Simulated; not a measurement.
# ZrN/WS₂/Zr, plane by plane

A film of WS₂ between ZrN and Zr, with empty space beyond the electrodes. The atoms were relaxed with PBE with D3(BJ) dispersion.

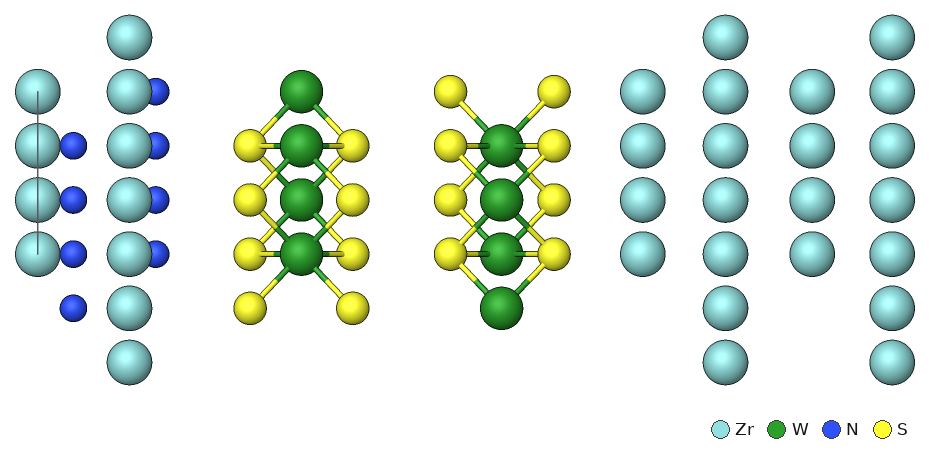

Left to right the picture shows four planes of ZrN, six planes that each hold W or S, and four planes of Zr. From its first to its last plane the WS₂ film measures 9.13 Å. Next to it the electrodes' nearest planes stand 2.84 Å away on the left and 2.67 Å on the right. To share one net in the plane, the materials are stretched (+) or compressed (−) along the interface: WS₂ by +2.6 % and Zr by +0.7 %.

| plane | atoms | distance to the next (Å) |
| --- | --- | --- |
| 1 | 1 Zr | 1.07 |
| 2 | 1 N | 1.68 |
| 3 | 1 Zr | 0.79 |
| 4 | 1 N | 2.84 |
| 5 | 1 S | 1.54 |
| 6 | 1 W | 1.54 |
| 7 | 1 S | 2.94 |
| 8 | 1 S | 1.53 |
| 9 | 1 W | 1.57 |
| 10 | 1 S | 2.67 |
| 11 | 1 Zr | 2.48 |
| 12 | 1 Zr | 2.60 |
| 13 | 1 Zr | 2.40 |
| 14 | 1 Zr |  |

Run time: 58 s on 4 threads of Arm Neoverse V2, shared host (relaxation of atoms, PBE+D3(BJ), Zr3WS2N, 14 atoms, k-mesh 8×8×1, cutoff 420 eV).
